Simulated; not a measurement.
# Ti₂CF₂: zone-centre modes as displacements

A single layer of Ti₂CF₂ with a hexagonal cell, 4.7 Å from its lowest to its highest nuclei, with a = 3.017 Å in the plane. Drawn are two of the zone-centre modes. The arrows give direction and relative size of each atom's displacement. Modes computed with PBEsol by linear response (a plane-wave cutoff of 420 eV and 18 × 18 × 1 k-points).

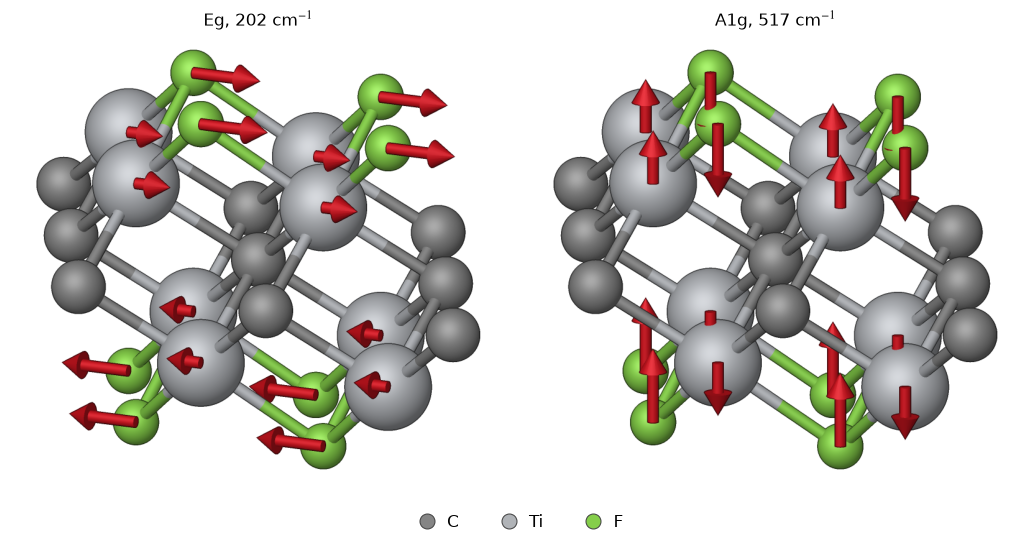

- The Eg mode at 202 cm⁻¹ is twofold, so the motion can also point elsewhere; in it the C atom stays at rest and the Ti atoms and the F atoms move.
- The A1g mode at 517 cm⁻¹: the C atom stays at rest and the Ti atoms and the F atoms move.

Cost of the run (DFPT phonons, PBEsol, Ti2CF2, 5 atoms, k-mesh 18×18×1, cutoff 420 eV): 96 s of wall time on 8 threads of Arm Neoverse V2, shared host.
